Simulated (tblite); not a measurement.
## Molecular dynamics of Si5N2H12 (part 1 of 2)

The run: molecular dynamics of Si5N2H12 (Si(N(SiH3)2)2). Method and program: IPEA1-xTB, R-SCC (tblite 0.8.0).

The geometry comes from this level: GFN2-xTB.

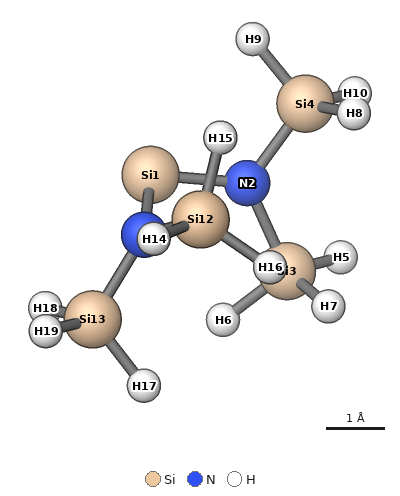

The starting structure (ball-and-stick view, seen at a tilt; atoms are numbered from 1 in the order of the input).

## Input (job.py)
```python
import json
import numpy as np
from ase import Atoms
from ase.units import Bohr
from tblite.ase import TBLite
from ase.units import kJ, mol as mol_
from ase.units import Debye
from ase import units
from ase.md.velocitydistribution import MaxwellBoltzmannDistribution, Stationary, ZeroRotation
from ase.md.verlet import VelocityVerlet

molecule = Atoms(["Si", "N", "Si", "Si", "H", "H", "H", "H", "H", "H", "N", "Si", "Si", "H", "H", "H", "H", "H", "H"], positions=Bohr * np.array([
    [0.006198, -0.114914, -3.111718],
    [2.604591, -0.192488, -1.050574],
    [2.913372, -2.530324, 1.226583],
    [4.522795, 2.463164, -0.979048],
    [5.604984, -3.145468, 1.396904],
    [1.457791, -4.701469, 0.308706],
    [2.001163, -1.703853, 3.713690],
    [3.995429, 4.039762, 1.240681],
    [3.949112, 3.838657, -3.307928],
    [7.162497, 1.644270, -0.898376],
    [-2.599488, 0.113610, -1.071191],
    [-2.908912, 2.608446, 1.033000],
    [-4.527425, -2.524636, -0.826150],
    [-5.602698, 3.219885, 1.173558],
    [-1.471549, 4.715207, -0.049152],
    [-1.979601, 1.969964, 3.568634],
    [-4.008279, -3.951720, 1.494471],
    [-3.955272, -4.054048, -3.057482],
    [-7.164727, -1.694026, -0.804589],
]))
start = molecule.get_positions()

molecule.calc = TBLite(method="IPEA1-xTB", verbosity=0)
MaxwellBoltzmannDistribution(molecule, temperature_K=600, rng=np.random.default_rng(932))
Stationary(molecule)
ZeroRotation(molecule)
dyn = VelocityVerlet(molecule, timestep=1.0 * units.fs, trajectory="md.traj", logfile="-", loginterval=3)
dyn.run(60)
print(f"Potential energy: {molecule.get_potential_energy() / (kJ / mol_):.6f} kJ/mol")
print(f"Dipole: {np.linalg.norm(molecule.get_dipole_moment()) / Debye:.4f} D")
for a, q in zip(molecule, molecule.get_charges()):
    print(f"{a.symbol}{a.index + 1} {q:+.4f}")
print("Final positions (angstrom):")
for a in molecule:
    print(f"{a.symbol:<2} {a.x:12.6f} {a.y:12.6f} {a.z:12.6f}")
json.dump(dict(energy=molecule.get_potential_energy(), forces=molecule.get_forces().tolist(), dipole=molecule.get_dipole_moment().tolist(), charges=molecule.get_charges().tolist(),
               symbols=molecule.get_chemical_symbols(), start=start.tolist(), final=molecule.positions.tolist()), open("results.json", "w"))
```

Launch command:
```bash
python job.py
```

## The program's output
```
Time[ps]      Etot[eV]     Epot[eV]     Ekin[eV]    T[K]
0.0000        -654.3181    -655.8312       1.5131   616.1
0.0030        -654.3085    -655.5331       1.2246   498.6
0.0060        -654.3195    -655.4203       1.1008   448.2
0.0090        -654.3013    -654.8893       0.5880   239.4
0.0120        -654.3151    -655.1289       0.8138   331.4
0.0150        -654.3101    -655.2614       0.9513   387.3
0.0180        -654.3155    -655.6158       1.3003   529.4
0.0210        -654.3132    -655.5618       1.2486   508.4
0.0240        -654.3134    -655.3363       1.0229   416.5
0.0270        -654.3134    -655.1915       0.8781   357.5
0.0300        -654.3051    -655.0839       0.7788   317.1
0.0330        -654.3202    -655.4309       1.1107   452.3
0.0360        -654.3105    -655.3031       0.9926   404.2
0.0390        -654.3160    -655.3592       1.0433   424.8
0.0420        -654.3051    -655.0056       0.7005   285.2
0.0450        -654.3196    -655.1536       0.8340   339.6
0.0480        -654.3052    -655.0317       0.7265   295.8
0.0510        -654.3147    -655.4161       1.1014   448.5
0.0540        -654.3111    -655.4984       1.1873   483.4
0.0570        -654.3186    -655.6778       1.3592   553.4
0.0600        -654.3100    -655.3635       1.0535   429.0
Potential energy: -63232.965688 kJ/mol
Dipole: 2.1707 D
Si1 +0.3859
N2 -0.2690
Si3 +0.1894
Si4 +0.1735
H5 -0.0601
H6 -0.0667
H7 -0.0477
H8 -0.0474
H9 -0.0644
H10 -0.0559
N11 -0.2633
Si12 +0.2113
Si13 +0.2277
H14 -0.0572
H15 -0.0553
H16 -0.0440
H17 -0.0501
H18 -0.0614
H19 -0.0451
Final positions (angstrom):
Si     0.225614    -0.072874    -1.517852
N      1.683528    -0.238552    -0.510347
Si     1.414983    -1.530046     0.617984
Si     2.188265     1.436844    -0.707029
H      2.672069    -2.200919     0.655426
H      0.496542    -2.488945     0.030691
H      0.929924    -1.213329     1.862099
H      1.241517     2.475309    -0.601896
H      2.885648     1.439532    -1.889867
H      3.151995     1.592225     0.281751
N     -1.200831     0.140238    -0.501768
Si    -1.629019     1.411764     0.628511
Si    -2.369398    -1.257955    -0.452793
H     -3.105276     1.519391     0.764532
H     -1.215572     2.522644    -0.096830
H     -0.979899     1.124667     1.923371
H     -1.786157    -2.158630     0.581180
H     -2.499246    -2.227975    -1.538396
H     -3.654363    -0.611110    -0.285015
```

## Trajectory as extended XYZ (Å, eV, eV/Å), 21 frames, from step=0 to step=60
```
19
Properties=species:S:1:pos:R:3:forces:R:3 step=0 time_fs=0.0 energy=-655.83117 temperature=616.1
Si    0.0033   -0.0608   -1.6466   -0.0005  -0.0029  -0.0313
N     1.3783   -0.1019   -0.5559   -0.4788  -0.0751  -0.4903
Si    1.5417   -1.3390    0.6491    0.1843  -1.1202   0.9572
Si    2.3934    1.3034   -0.5181    0.7079   1.1311  -0.1097
H     2.9660   -1.6645    0.7392   -0.7396   0.0470   0.0483
H     0.7714   -2.4879    0.1634    0.4623   0.5429   0.4464
H     1.0590   -0.9016    1.9652    0.2491  -0.3118  -0.7942
H     2.1143    2.1378    0.6565    0.1663  -0.4231  -0.6935
H     2.0898    2.0313   -1.7505    0.3689  -0.1736   0.7017
H     3.7902    0.8701   -0.4754   -0.6667   0.3348  -0.0479
N    -1.3756    0.0601   -0.5668    0.4786   0.0409  -0.4879
Si   -1.5393    1.3803    0.5466   -0.1822   1.1856   0.8719
Si   -2.3958   -1.3360   -0.4372   -0.7101  -1.1358  -0.0355
H    -2.9648    1.7039    0.6210    0.7358  -0.0383   0.0475
H    -0.7787    2.4952   -0.0260   -0.4547  -0.5124   0.4891
H    -1.0476    1.0425    1.8884   -0.2535   0.2510  -0.8145
H    -2.1211   -2.0912    0.7908   -0.1656   0.3772  -0.7213
H    -2.0930   -2.1453   -1.6179   -0.3694   0.2215   0.6887
H    -3.7914   -0.8964   -0.4258    0.6680  -0.3389  -0.0247
19
Properties=species:S:1:pos:R:3:forces:R:3 step=3 time_fs=3.0 energy=-655.53306 temperature=498.6
Si    0.0027   -0.0614   -1.6385    0.8434  -0.0767  -0.6348
N     1.4042   -0.1120   -0.5673   -0.6176  -0.0981  -0.2707
Si    1.5275   -1.3486    0.6471    0.2887  -0.3424   1.6770
Si    2.3784    1.3090   -0.5194    1.1037   1.7838  -1.3583
H     2.9329   -1.6896    0.7223   -0.3939  -0.0333   0.0822
H     0.7527   -2.4565    0.1871   -0.0046  -0.0808   0.1541
H     1.0854   -0.9453    2.0269    0.3353  -0.3322  -1.4093
H     2.1393    2.2599    0.5480   -0.0872  -0.4093  -0.2475
H     2.0704    2.0695   -1.8214    0.6443  -0.9076   1.6320
H     3.7981    0.9014   -0.3965   -1.0223   0.3706  -0.2489
N    -1.3285    0.0496   -0.5740   -0.6373   0.3369   0.4383
Si   -1.5547    1.3780    0.5558    1.7790   1.3426  -1.2545
Si   -2.3865   -1.3397   -0.4435   -0.6192   0.5968  -0.7880
H    -2.8823    1.7467    0.6547   -1.2868   0.3127  -0.0267
H    -0.7224    2.4863   -0.0118   -0.8287  -0.7735   0.4482
H    -1.0350    1.1931    1.8331    0.3895  -0.4279   0.9655
H    -2.2053   -1.9177    0.7971    0.5126  -1.0068   1.0625
H    -2.2249   -2.0877   -1.6370   -0.0167  -0.3885   0.0450
H    -3.7312   -0.8817   -0.3302   -0.3823   0.1337  -0.2662
19
Properties=species:S:1:pos:R:3:forces:R:3 step=6 time_fs=6.0 energy=-655.42025 temperature=448.2
Si    0.0048   -0.0622   -1.6323    1.7196  -0.1852  -1.3220
N     1.4263   -0.1228   -0.5803   -0.6763  -0.1524  -0.0391
Si    1.5141   -1.3592    0.6498    0.3089   0.1693   0.4878
Si    2.3666    1.3198   -0.5247    0.4699   1.1646  -1.0689
H     2.8717   -1.7191    0.7122    0.7064  -0.3133   0.0572
H     0.7325   -2.4334    0.2232   -0.5388  -0.7729  -0.2382
H     1.1367   -1.0138    1.9803   -0.2109   0.2482   0.0403
H     2.1563    2.3505    0.4215   -0.4101   0.0817   0.6418
H     2.1030    2.0373   -1.7656    0.3435  -0.3536   0.2828
H     3.7290    0.9612   -0.3372    0.2862  -0.1121  -0.1605
N    -1.2855    0.0410   -0.5785   -1.9007   0.4504   1.3980
Si   -1.5653    1.3796    0.5619    1.0775   0.4710  -0.6002
Si   -2.3790   -1.3420   -0.4515   -0.4657   0.8683   0.6599
H    -2.8909    1.8115    0.6859   -0.7645  -0.0040  -0.1246
H    -0.7308    2.4193    0.0366   -0.1778   0.2831  -0.2758
H    -0.9956    1.3107    1.8456    0.1214  -0.6438   0.7406
H    -2.2500   -1.8185    0.8734    0.6156  -0.8749   0.1981
H    -2.3594   -2.0615   -1.6502    0.1832  -0.6643  -0.2760
H    -3.6988   -0.8572   -0.2567   -0.6872   0.3400  -0.4013
19
Properties=species:S:1:pos:R:3:forces:R:3 step=9 time_fs=9.0 energy=-654.88930 temperature=239.4
Si    0.0121   -0.0635   -1.6302    2.1646  -0.2612  -1.7028
N     1.4443   -0.1345   -0.5936   -0.5904  -0.1838   0.2408
Si    1.5017   -1.3698    0.6537    0.5307  -0.9240  -1.4515
Si    2.3562    1.3340   -0.5326    0.0235   0.1623   1.4052
H     2.8607   -1.7731    0.7063    0.4031  -0.2487  -0.0410
H     0.6745   -2.4653    0.2434    0.0204  -0.0074  -0.0445
H     1.1695   -1.0606    1.9420   -0.6765   0.7464   1.6627
H     2.1399    2.4424    0.3438   -0.4569  -0.1871   0.6513
H     2.1628    1.9826   -1.6998   -0.1702   1.0241  -2.5237
H     3.6837    1.0122   -0.2901    1.2320  -0.4208   0.0978
N    -1.2541    0.0352   -0.5745   -2.6995   0.4238   1.9114
Si   -1.5727    1.3827    0.5664   -0.3710   0.0094   1.3420
Si   -2.3733   -1.3418   -0.4577   -1.2080   0.5427   1.7302
H    -2.9589    1.8738    0.7063    0.9457  -0.6803  -0.2511
H    -0.7528    2.3776    0.0617    0.5246   1.2436  -0.8281
H    -0.9493    1.3734    1.9142   -0.7074  -0.6909  -0.7602
H    -2.2432   -1.7938    0.9636    0.4177  -0.3902  -1.4679
H    -2.4783   -2.0864   -1.6783    0.3566  -0.1271   0.5527
H    -3.7164   -0.8077   -0.2179    0.2608  -0.0307  -0.5235
19
Properties=species:S:1:pos:R:3:forces:R:3 step=12 time_fs=12.0 energy=-655.12885 temperature=331.4
Si    0.0259   -0.0657   -1.6331    1.8249  -0.2433  -1.4496
N     1.4587   -0.1473   -0.6054   -0.3468  -0.0219   0.4871
Si    1.4910   -1.3830    0.6542    0.5028  -1.2123   0.1222
Si    2.3463    1.3494   -0.5374    0.8206   1.2353   0.0506
H     2.8794   -1.8462    0.6978   -0.6586   0.1339  -0.0307
H     0.6173   -2.4992    0.2596    0.5267   0.6790   0.1803
H     1.1527   -1.0515    2.0155   -0.0847   0.2248  -0.4036
H     2.0857    2.5150    0.3177   -0.2714  -0.9155   0.0101
H     2.2157    1.9929   -1.8065    0.1474  -0.1550  -0.2715
H     3.7248    1.0325   -0.2387   -0.2909  -0.0242  -0.1453
N    -1.2389    0.0320   -0.5590   -2.4900   0.4374   1.6314
Si   -1.5805    1.3862    0.5744    0.6635   0.9491   0.7281
Si   -2.3712   -1.3397   -0.4589   -1.5051   0.5829   1.3496
H    -2.9577    1.8822    0.7058    0.8297  -0.6537  -0.2430
H    -0.7429    2.4259    0.0251   -0.3614   0.0837  -0.1561
H    -0.9582    1.3775    1.9266   -0.6987  -0.6172  -0.9078
H    -2.2003   -1.8059    0.9396    0.2458  -0.4134  -1.2946
H    -2.5661   -2.1244   -1.6635    0.5534   0.1498   0.7798
H    -3.7162   -0.7593   -0.2228    0.5930  -0.2193  -0.4369
19
Properties=species:S:1:pos:R:3:forces:R:3 step=15 time_fs=15.0 energy=-655.26140 temperature=387.3
Si    0.0452   -0.0686   -1.6404    0.9693  -0.1549  -0.7040
N     1.4709   -0.1602   -0.6142   -0.1350   0.2169   0.6171
Si    1.4817   -1.3998    0.6548    0.4298  -0.4002   1.1095
Si    2.3388    1.3683   -0.5419    1.2437   1.1833  -1.5768
H     2.8494   -1.9100    0.6869   -0.5848   0.2182   0.0420
H     0.5998   -2.4819    0.2888    0.1738   0.2819   0.0207
H     1.1262   -1.0210    2.0642    0.2700  -0.1039  -1.4794
H     2.0074    2.5146    0.2964   -0.2007  -0.7927  -0.1024
H     2.2783    1.9963   -1.9451    0.1852  -0.8871   1.6760
H     3.7476    1.0490   -0.1991   -1.0535   0.2039  -0.3208
N    -1.2388    0.0315   -0.5337   -1.4863   0.4296   0.7387
Si   -1.5863    1.3925    0.5843    2.1308   1.0135  -1.3783
Si   -2.3735   -1.3357   -0.4561   -0.9963   1.1952   0.0713
H    -2.8976    1.8389    0.6853   -1.0622   0.0272  -0.1138
H    -0.7599    2.4852   -0.0265   -0.8287  -0.7279   0.4219
H    -1.0215    1.3287    1.8718    0.1583  -0.5057   0.5836
H    -2.1346   -1.8574    0.8161    0.3109  -0.9744   0.5920
H    -2.6077   -2.1540   -1.5890    0.5406  -0.2308  -0.0884
H    -3.6717   -0.7270   -0.2636   -0.0649   0.0079  -0.1090
19
Properties=species:S:1:pos:R:3:forces:R:3 step=18 time_fs=18.0 energy=-655.61577 temperature=529.4
Si    0.0675   -0.0720   -1.6499    0.1291  -0.0693   0.1105
N     1.4822   -0.1717   -0.6192   -0.0578   0.3530   0.6137
Si    1.4738   -1.4176    0.6585    0.2625   0.7544   0.3908
Si    2.3349    1.3904   -0.5510    0.6023  -0.2432  -1.9949
H     2.7767   -1.9581    0.6795    0.5553  -0.1425   0.0783
H     0.5934   -2.4448    0.3181   -0.6360  -0.6541  -0.3414
H     1.1196   -0.9958    1.9985    0.0924   0.1316  -0.4960
H     1.9095    2.4521    0.2709   -0.4279   0.1567   0.4267
H     2.3555    1.9303   -1.9538    0.0050  -0.4870   1.2798
H     3.6906    1.0806   -0.1839   -0.1310   0.0389  -0.0175
N    -1.2478    0.0336   -0.5039   -0.3655   0.2611  -0.2341
Si   -1.5860    1.4018    0.5902    1.2996   0.5980  -1.7792
Si   -2.3788   -1.3283   -0.4527   -0.1579   0.8959   0.2677
H    -2.9166    1.7935    0.6545   -1.1292   0.0814  -0.0346
H    -0.8422    2.4897   -0.0457   -0.3437  -0.3160   0.3647
H    -1.0743    1.2360    1.8632    0.4837  -0.3667   1.1915
H    -2.0434   -1.9881    0.7311    0.1053  -0.7202   0.6893
H    -2.6036   -2.2030   -1.5210    0.4312  -0.4493  -0.7241
H    -3.6332   -0.6941   -0.3139   -0.7173   0.1776   0.2086
19
Properties=species:S:1:pos:R:3:forces:R:3 step=21 time_fs=21.0 energy=-655.56184 temperature=508.4
Si    0.0903   -0.0756   -1.6591   -0.4345  -0.0058   0.7353
N     1.4932   -0.1812   -0.6205   -0.0448   0.3294   0.5327
Si    1.4667   -1.4336    0.6630    0.1448  -0.1127  -1.6935
Si    2.3326    1.4120   -0.5656   -0.9065  -1.3564   0.4270
H     2.7447   -2.0166    0.6785    0.6928  -0.2120   0.0673
H     0.5419   -2.4533    0.3218   -0.1925  -0.2241  -0.2057
H     1.1182   -0.9558    1.8991   -0.3871   0.7456   1.4615
H     1.7770    2.3964    0.2775   -0.3025   0.2205   0.2902
H     2.4341    1.8281   -1.8695   -0.0160   0.7152  -1.5877
H     3.6270    1.1145   -0.1676    1.2046  -0.2074   0.5849
N    -1.2593    0.0373   -0.4753    0.4445   0.0048  -0.9463
Si   -1.5821    1.4126    0.5916   -1.0707  -0.7142   0.8626
Si   -2.3848   -1.3184   -0.4485    0.0225  -0.9392   0.9647
H    -3.0183    1.7518    0.6212    0.8859  -0.3581   0.0929
H    -0.9502    2.4741   -0.0378    0.6355   1.0144  -0.2463
H    -1.0936    1.1157    1.9372   -0.2596   0.2479  -0.7244
H    -1.9475   -2.1716    0.6951   -0.6496   0.7564  -0.7713
H    -2.5614   -2.2822   -1.5055    0.3966   0.4128  -0.0991
H    -3.6472   -0.6510   -0.3482   -0.1634  -0.3170   0.2553
19
Properties=species:S:1:pos:R:3:forces:R:3 step=24 time_fs=24.0 energy=-655.33634 temperature=416.5
Si    0.1118   -0.0792   -1.6661   -0.7398   0.0590   1.1185
N     1.5039   -0.1886   -0.6185    0.0311   0.2844   0.4364
Si    1.4600   -1.4499    0.6631    0.0226  -0.5978  -0.8520
Si    2.3280    1.4296   -0.5792   -0.5709  -1.2054   1.3500
H     2.7632   -2.0888    0.6836   -0.4337   0.3165   0.1012
H     0.4760   -2.4791    0.3091    0.6405   0.5807   0.1518
H     1.0910   -0.8623    1.8988    0.0306   0.0410   0.2136
H     1.6233    2.3549    0.3036    0.4501  -0.4113  -0.5775
H     2.5122    1.7786   -1.9004   -0.0409   0.7125  -1.2755
H     3.6466    1.1355   -0.1080    0.0170   0.1510   0.2891
N    -1.2682    0.0410   -0.4526    0.9310  -0.1469  -1.4147
Si   -1.5809    1.4216    0.5949   -1.3316  -0.7493   1.1840
Si   -2.3908   -1.3112   -0.4415   -0.0630  -1.7018   0.5318
H    -3.0554    1.6833    0.5958    1.2574  -0.2391   0.2016
H    -1.0124    2.5325   -0.0439    0.4556   0.5612   0.0716
H    -1.1302    1.0154    1.9598   -0.3499   0.7071  -1.2428
H    -1.9037   -2.2965    0.6040   -0.8742   1.3293  -0.6163
H    -2.4865   -2.3281   -1.5021    0.1830   1.0273   0.1175
H    -3.6758   -0.6343   -0.3610    0.3851  -0.7184   0.2120
19
Properties=species:S:1:pos:R:3:forces:R:3 step=27 time_fs=27.0 energy=-655.19148 temperature=357.5
Si    0.1310   -0.0826   -1.6697   -0.8761   0.1261   1.3060
N     1.5148   -0.1943   -0.6137    0.1298   0.2373   0.2914
Si    1.4534   -1.4676    0.6606   -0.0287   0.4434   0.3941
Si    2.3218    1.4435   -0.5893    0.5506  -1.0482  -0.6052
H     2.7512   -2.1366    0.6974   -0.6309   0.4679   0.1353
H     0.4582   -2.4618    0.3072    0.4395   0.3740   0.1570
H     1.0657   -0.7654    1.9198    0.4602  -0.8395  -1.0542
H     1.5047    2.2838    0.2853    0.7011  -0.2280  -0.7206
H     2.5836    1.7870   -2.0267   -0.4487   0.0068   1.5283
H     3.6701    1.1685   -0.0251   -1.0931   0.4262  -0.2934
N    -1.2714    0.0439   -0.4385    1.1829  -0.2084  -1.7082
Si   -1.5835    1.4285    0.6014    0.0085   0.4172  -0.6903
Si   -2.3968   -1.3089   -0.4330    0.1657  -0.7570  -0.4117
H    -2.9968    1.5963    0.5868   -0.2861   0.2077   0.1695
H    -1.0375    2.6336   -0.0420   -0.1352  -0.8097   0.7393
H    -1.1924    0.9716    1.8881    0.2698   0.4792   0.2200
H    -1.9303   -2.3164    0.4687   -0.3393   0.4080   0.9082
H    -2.3961   -2.2914   -1.4948   -0.0649   0.7653  -0.5749
H    -3.6777   -0.6751   -0.3552   -0.0053  -0.4682   0.2093
```

Timing: the tblite run behind this (19 atoms in its input) needed 1.4 s of wall time on one thread of Arm Neoverse V2. The host was shared, so the time is rough.
